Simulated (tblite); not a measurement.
# Run report: CH7NSi, geometry relaxation (part 1 of 2)

The run: geometry relaxation of CH7NSi. Method and program: GFN2-xTB geometry optimisation, gas phase (tblite 0.8.0).

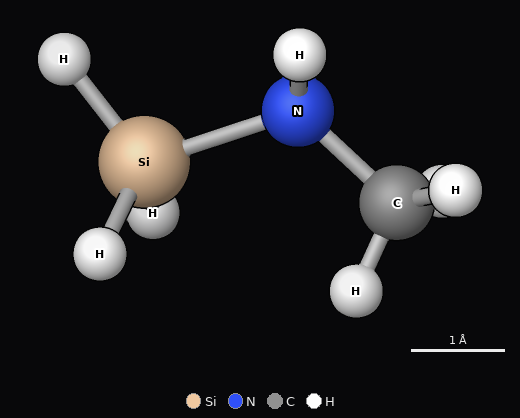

Figure 1. The structure as given in the input (ball-and-stick view, seen at a tilt). Bond lengths as drawn: C–H 1.02 to 1.05 Å, C–N 1.46 Å, H–N 1.01 Å, H–Si 1.40 to 1.43 Å and N–Si 1.83 Å.

### Results in brief

- outcome: converged
- total energy: −282.2991 eV
- hardware: 1 CPU thread, shared host
- wall time: 1.2 s
- peak memory: 0.18 GiB

### Input
```
{"job": {"kind": "relax", "xc": "GFN2-xTB", "basis": "xTB"}, "charge": 0, "multiplicity": 1}
Si     1.985762    -1.239091    -0.346114
N      0.275618    -0.723985     0.043428
C     -0.265893     0.364222    -0.756333
H      2.080272    -1.533912    -1.745871
H      2.875847    -0.193620    -0.040664
H      2.292704    -2.393105     0.385397
H      0.033714    -0.711291     1.023993
H     -0.864850     0.957823    -0.145856
H      0.535146     0.935402    -1.120594
H     -0.799803    -0.037458    -1.532588
```

The first line tells a small driver script what to run in tblite; the rest is the geometry in Å.

Run as:
```bash
OMP_NUM_THREADS=1 python <driver script> task.json out
```

### Log
```
step      E/eV     max force
  0    -281.76839    3.004
  1    -282.11148    0.865
  2    -282.14907    0.404
  3    -282.15519    0.289
  4    -282.17796    0.391
  5    -282.18569    0.368
  6    -282.19401    0.232
  7    -282.19960    0.249
  8    -282.20421    0.196
  9    -282.20709    0.186
 10    -282.20964    0.190
 11    -282.21287    0.185
 12    -282.21684    0.169
 13    -282.22010    0.171
 14    -282.22252    0.158
 15    -282.22478    0.152
 16    -282.22678    0.159
 17    -282.22847    0.128
 18    -282.22980    0.087
 19    -282.23098    0.132
 20    -282.23234    0.137
 21    -282.23388    0.125
 22    -282.23522    0.093
 23    -282.23625    0.082
 24    -282.23728    0.144
 25    -282.23874    0.199
 26    -282.24139    0.230
 27    -282.24805    0.381
 28    -282.24854    0.195
 29    -282.25217    0.165
 30    -282.25438    0.329
 31    -282.25704    0.172
 32    -282.26155    0.103
 33    -282.26377    0.094
 34    -282.26456    0.145
 35    -282.26565    0.108
 36    -282.26745    0.123
 37    -282.26965    0.187
 38    -282.27146    0.113
 39    -282.27278    0.139
 40    -282.27450    0.140
 41    -282.27623    0.119
 42    -282.27763    0.169
 43    -282.27846    0.103
 44    -282.27918    0.106
 45    -282.28001    0.099
 46    -282.28093    0.096
 47    -282.28141    0.090
 48    -282.28172    0.072
 49    -282.28212    0.061
 50    -282.28284    0.089
 51    -282.28400    0.135
 52    -282.28538    0.155
 53    -282.28650    0.137
 54    -282.28738    0.087
 55    -282.28827    0.091
 56    -282.28929    0.099
 57    -282.29030    0.066
 58    -282.29110    0.096
 59    -282.29176    0.068
 60    -282.29236    0.061
 61    -282.29309    0.072
 62    -282.29384    0.057
 63    -282.29445    0.060
 64    -282.29483    0.069
 65    -282.29516    0.085
 66    -282.29556    0.084
 67    -282.29588    0.069
 68    -282.29603    0.033
 69    -282.29609    0.028
 70    -282.29614    0.022
 71    -282.29622    0.021
 72    -282.29628    0.019
 73    -282.29632    0.020
 74    -282.29636    0.023
 75    -282.29641    0.025
 76    -282.29652    0.037
 77    -282.29672    0.061
 78    -282.29708    0.077
 79    -282.29756    0.093
 80    -282.29800    0.083
 81    -282.29837    0.049
 82    -282.29860    0.062
 83    -282.29879    0.059
 84    -282.29891    0.035
 85    -282.29897    0.024
 86    -282.29901    0.027
 87    -282.29904    0.021
 88    -282.29907    0.018
 89    -282.29908    0.013
 90    -282.29909    0.009
 91    -282.29909    0.005
```

### Trajectory as extended XYZ (Å, eV, eV/Å), 32 frames, from step=0 to step=91
```
10
Properties=species:S:1:pos:R:3:forces:R:3 step=0 energy=-281.76839
Si    1.9858   -1.2391   -0.3461   -2.9190   0.7030   0.1130
N     0.2756   -0.7240    0.0434    2.2800  -1.2760  -0.3740
C    -0.2659    0.3642   -0.7563    1.3380  -0.7390   1.8160
H     2.0803   -1.5339   -1.7459   -0.1360  -0.0470  -0.6400
H     2.8758   -0.1936   -0.0407    0.9450   1.0710   0.2880
H     2.2927   -2.3931    0.3854    0.1340  -1.1070   0.8640
H     0.0337   -0.7113    1.0240   -0.0240   0.1080  -0.2060
H    -0.8649    0.9578   -0.1459   -1.1830   1.1250   0.8570
H     0.5351    0.9354   -1.1206    0.9770   1.0690  -0.7300
H    -0.7998   -0.0375   -1.5326   -1.4120  -0.9070  -1.9880
10
Properties=species:S:1:pos:R:3:forces:R:3 step=3 energy=-282.15519
Si    1.9316   -1.2283   -0.3393    0.2640  -0.0890   0.0470
N     0.3228   -0.7492    0.0438    0.0630   0.0610  -0.1280
C    -0.2429    0.3432   -0.7288    0.0120   0.0980  -0.0330
H     2.0712   -1.5331   -1.7633   -0.2120   0.0710  -0.0590
H     2.8992   -0.1672   -0.0345    0.1010   0.1030   0.0010
H     2.2907   -2.4186    0.4096   -0.1530  -0.1040   0.2220
H     0.0373   -0.7145    1.0091    0.0240  -0.1530  -0.0240
H    -0.8911    0.9804   -0.1260    0.0170  -0.1040  -0.0040
H     0.5550    0.9648   -1.1397   -0.1150   0.1270  -0.0720
H    -0.8252   -0.0525   -1.5661   -0.0010  -0.0100   0.0500
10
Properties=species:S:1:pos:R:3:forces:R:3 step=6 energy=-282.19401
Si    1.9742   -1.2409   -0.3277   -0.0880   0.1040  -0.0180
N     0.3571   -0.7403    0.0238    0.1730   0.0960  -0.0270
C    -0.2359    0.3521   -0.7352    0.0050  -0.0800   0.0330
H     2.0179   -1.5153   -1.7751   -0.0110   0.0160   0.1810
H     2.9286   -0.1429   -0.0341    0.0060  -0.2130  -0.0400
H     2.2511   -2.4443    0.4678   -0.0910   0.2080  -0.0440
H     0.0478   -0.7539    0.9848    0.0160  -0.0640  -0.1450
H    -0.8949    0.9626   -0.1186    0.0390  -0.0520   0.0390
H     0.5315    1.0037   -1.1616   -0.0740  -0.0150   0.0220
H    -0.8289   -0.0557   -1.5592    0.0260   0.0010   0.0000
10
Properties=species:S:1:pos:R:3:forces:R:3 step=9 energy=-282.20709
Si    1.9845   -1.2349   -0.3262    0.0170  -0.0160  -0.0010
N     0.3850   -0.7243    0.0144   -0.1180   0.0730   0.0240
C    -0.2339    0.3500   -0.7362   -0.0150   0.0280   0.0250
H     1.9977   -1.5078   -1.7600    0.0660  -0.0560  -0.0800
H     2.9431   -0.1595   -0.0386    0.1830  -0.0360   0.0050
H     2.2251   -2.4280    0.4844   -0.0260   0.0950   0.0010
H     0.0520   -0.7774    0.9608   -0.0680  -0.0570   0.0340
H    -0.8915    0.9486   -0.1106   -0.0350  -0.0020   0.0740
H     0.5136    1.0160   -1.1668    0.0400   0.0360  -0.0230
H    -0.8271   -0.0578   -1.5563   -0.0430  -0.0650  -0.0580
10
Properties=species:S:1:pos:R:3:forces:R:3 step=12 energy=-282.21684
Si    1.9898   -1.2248   -0.3286   -0.0080   0.1160  -0.0820
N     0.3959   -0.7017    0.0124    0.0860  -0.1030   0.0600
C    -0.2389    0.3549   -0.7367   -0.0950   0.0830  -0.0890
H     1.9958   -1.5128   -1.7596    0.0810  -0.0470  -0.0820
H     2.9895   -0.1849   -0.0427    0.1100  -0.0110  -0.0180
H     2.1992   -2.3971    0.4995    0.0280  -0.1240   0.1120
H     0.0408   -0.8073    0.9458   -0.1010  -0.0030   0.0150
H    -0.8952    0.9369   -0.0918   -0.0520   0.0410  -0.0800
H     0.5029    1.0302   -1.1731   -0.0810  -0.0340   0.0370
H    -0.8311   -0.0685   -1.5603    0.0320   0.0800   0.1270
10
Properties=species:S:1:pos:R:3:forces:R:3 step=15 energy=-282.22478
Si    1.9973   -1.2107   -0.3366    0.0560  -0.1000   0.0500
N     0.4061   -0.6875    0.0160    0.0270   0.0590  -0.0180
C    -0.2488    0.3625   -0.7366    0.0510  -0.0720   0.1240
H     2.0068   -1.5232   -1.7696    0.0660   0.0040   0.0480
H     3.0419   -0.2076   -0.0491   -0.0300  -0.0330  -0.0570
H     2.1816   -2.3808    0.5207    0.0200   0.0170  -0.0300
H     0.0191   -0.8318    0.9337   -0.0180   0.0050  -0.0810
H    -0.9068    0.9346   -0.0859   -0.0630   0.0720  -0.0840
H     0.4865    1.0396   -1.1748   -0.0520   0.0110   0.0220
H    -0.8352   -0.0701   -1.5532   -0.0580   0.0370   0.0280
10
Properties=species:S:1:pos:R:3:forces:R:3 step=18 energy=-282.22980
Si    2.0069   -1.2119   -0.3367   -0.0130  -0.0480   0.0340
N     0.4201   -0.6746    0.0182   -0.0180   0.0810   0.0260
C    -0.2526    0.3629   -0.7273   -0.0240   0.0550  -0.0450
H     2.0237   -1.5294   -1.7689    0.0470  -0.0080   0.0480
H     3.0691   -0.2257   -0.0612   -0.0400   0.0000  -0.0370
H     2.1751   -2.3731    0.5318    0.0290  -0.0290  -0.0120
H     0.0030   -0.8468    0.9166    0.0290  -0.0590  -0.0250
H    -0.9217    0.9426   -0.0938    0.0000   0.0070   0.0480
H     0.4691    1.0462   -1.1721    0.0400   0.0520  -0.0170
H    -0.8441   -0.0652   -1.5418   -0.0510  -0.0520  -0.0200
10
Properties=species:S:1:pos:R:3:forces:R:3 step=21 energy=-282.23388
Si    2.0148   -1.2161   -0.3311   -0.0740   0.0980  -0.0230
N     0.4396   -0.6420    0.0219    0.0350   0.0300   0.0380
C    -0.2605    0.3733   -0.7267   -0.0360   0.0460  -0.0590
H     2.0429   -1.5367   -1.7585    0.0290  -0.0620  -0.0360
H     3.0971   -0.2483   -0.0800   -0.0370   0.0380   0.0140
H     2.1651   -2.3661    0.5476    0.0300  -0.0990   0.0360
H    -0.0085   -0.8807    0.8889   -0.0200  -0.0360  -0.0150
H    -0.9348    0.9464   -0.0886    0.0510  -0.0170   0.0210
H     0.4529    1.0659   -1.1754   -0.0410  -0.0180  -0.0310
H    -0.8601   -0.0707   -1.5334    0.0620   0.0200   0.0550
10
Properties=species:S:1:pos:R:3:forces:R:3 step=24 energy=-282.23728
Si    2.0107   -1.2170   -0.3267    0.0600  -0.0610  -0.0240
N     0.4512   -0.6106    0.0328    0.0720   0.0480  -0.0480
C    -0.2676    0.3855   -0.7278    0.0670  -0.0570   0.1140
H     2.0694   -1.5529   -1.7529   -0.0270  -0.0680  -0.0050
H     3.0988   -0.2539   -0.0934   -0.0320   0.0610   0.0530
H     2.1716   -2.3787    0.5540   -0.0310   0.0850  -0.0740
H    -0.0191   -0.9059    0.8674   -0.1200  -0.0360   0.0370
H    -0.9388    0.9543   -0.0846    0.0140   0.0290   0.0210
H     0.4403    1.0772   -1.1821   -0.0280  -0.0010  -0.0630
H    -0.8680   -0.0729   -1.5218    0.0260   0.0000  -0.0130
10
Properties=species:S:1:pos:R:3:forces:R:3 step=27 energy=-282.24805
Si    2.0154   -1.2212   -0.3309    0.0970  -0.0350  -0.0120
N     0.4923   -0.5462    0.0683   -0.1880  -0.1320   0.3040
C    -0.2636    0.3998   -0.7112    0.0250   0.0560  -0.0810
H     2.1010   -1.6097   -1.7463   -0.0560  -0.0290   0.0270
H     3.0843   -0.2390   -0.0965   -0.0260   0.0250   0.0070
H     2.1706   -2.3849    0.5503   -0.0400   0.1110  -0.0640
H    -0.0603   -0.9633    0.8100    0.1650   0.0760  -0.3140
H    -0.9303    0.9697   -0.0643   -0.0260   0.0490  -0.0140
H     0.4013    1.0960   -1.2191    0.1510   0.0100   0.0970
H    -0.8623   -0.0762   -1.4955   -0.1020  -0.1320   0.0480
10
Properties=species:S:1:pos:R:3:forces:R:3 step=30 energy=-282.25438
Si    2.0199   -1.2221   -0.3318   -0.0410   0.1030  -0.0290
N     0.5068   -0.5218    0.0858   -0.2010  -0.0980   0.1380
C    -0.2631    0.4078   -0.7095    0.0220  -0.0280   0.0060
H     2.1107   -1.6307   -1.7391   -0.0630  -0.0290  -0.0190
H     3.0826   -0.2381   -0.1009    0.0070   0.0550   0.0030
H     2.1660   -2.3779    0.5478   -0.0180  -0.0050   0.0320
H    -0.0718   -0.9882    0.7768    0.1700   0.0780  -0.2710
H    -0.9305    0.9780   -0.0583    0.0200   0.0170  -0.0840
H     0.3977    1.1052   -1.2238    0.0840  -0.0570   0.0980
H    -0.8698   -0.0872   -1.4822    0.0210  -0.0360   0.1270
10
Properties=species:S:1:pos:R:3:forces:R:3 step=33 energy=-282.26377
Si    2.0223   -1.2103   -0.3377   -0.0410  -0.0120   0.0170
N     0.5173   -0.5035    0.1006   -0.0180  -0.0130  -0.0290
C    -0.2554    0.4108   -0.7053    0.0090   0.0130   0.0580
H     2.0980   -1.6566   -1.7373   -0.0260   0.0350   0.0120
H     3.0730   -0.2174   -0.0973    0.0050   0.0330  -0.0520
H     2.1553   -2.3682    0.5455    0.0130   0.0260   0.0220
H    -0.0791   -1.0156    0.7294   -0.0150  -0.0920   0.0110
H    -0.9228    0.9887   -0.0625   -0.0040   0.0520  -0.0180
H     0.4115    1.1032   -1.2171    0.0070  -0.0810  -0.0120
H    -0.8715   -0.1061   -1.4534    0.0700   0.0390  -0.0090
10
Properties=species:S:1:pos:R:3:forces:R:3 step=36 energy=-282.26745
Si    2.0182   -1.2059   -0.3391    0.0740   0.0140   0.0130
N     0.5164   -0.5034    0.1078   -0.0110  -0.0520   0.1110
C    -0.2490    0.4125   -0.6951   -0.0280   0.0050  -0.0650
H     2.0846   -1.6633   -1.7362   -0.0060   0.0490   0.0130
H     3.0601   -0.1966   -0.1020   -0.0450  -0.0380  -0.0810
H     2.1554   -2.3617    0.5449    0.0260   0.0210   0.0330
H    -0.0847   -1.0397    0.7107   -0.0520  -0.0850   0.0430
H    -0.9175    1.0048   -0.0688    0.0090   0.0400   0.0510
H     0.4243    1.0862   -1.2160    0.0720   0.0370  -0.0360
H    -0.8592   -0.1078   -1.4413   -0.0390   0.0110  -0.0800
10
Properties=species:S:1:pos:R:3:forces:R:3 step=39 energy=-282.27278
Si    2.0134   -1.2008   -0.3343   -0.0190   0.0040   0.0040
N     0.5048   -0.5132    0.1221   -0.0190  -0.0080   0.0560
C    -0.2469    0.4147   -0.6894    0.0540  -0.0640  -0.0230
H     2.0728   -1.6537   -1.7316   -0.0080   0.0090  -0.0170
H     3.0480   -0.1842   -0.1273   -0.0060   0.0210  -0.0320
H     2.1639   -2.3507    0.5533    0.0360   0.0100   0.0360
H    -0.0944   -1.0784    0.7039   -0.0730   0.0390  -0.0380
H    -0.9129    1.0285   -0.0734    0.1100  -0.0790  -0.0310
H     0.4500    1.0659   -1.2141   -0.0090   0.0280   0.0520
H    -0.8503   -0.1032   -1.4442   -0.0670   0.0400  -0.0080
10
Properties=species:S:1:pos:R:3:forces:R:3 step=42 energy=-282.27763
Si    2.0058   -1.1969   -0.3305   -0.0460  -0.0540   0.0130
N     0.4943   -0.5253    0.1446    0.0450   0.0400  -0.1580
C    -0.2324    0.4056   -0.6883    0.0060   0.0190   0.0370
H     2.0548   -1.6479   -1.7304   -0.0080  -0.0060   0.0050
H     3.0180   -0.1560   -0.1506    0.0200   0.0350  -0.0080
H     2.1821   -2.3416    0.5596    0.0450   0.0210   0.0250
H    -0.1194   -1.1058    0.6931   -0.1010   0.0160  -0.0100
H    -0.8839    1.0392   -0.0814    0.0050  -0.0350   0.0300
H     0.4790    1.0481   -1.2053    0.0020  -0.0390   0.0280
H    -0.8497   -0.0944   -1.4461    0.0310   0.0030   0.0380
```

Hardware used: one thread of Arm Neoverse N1. The machine was shared with other jobs.
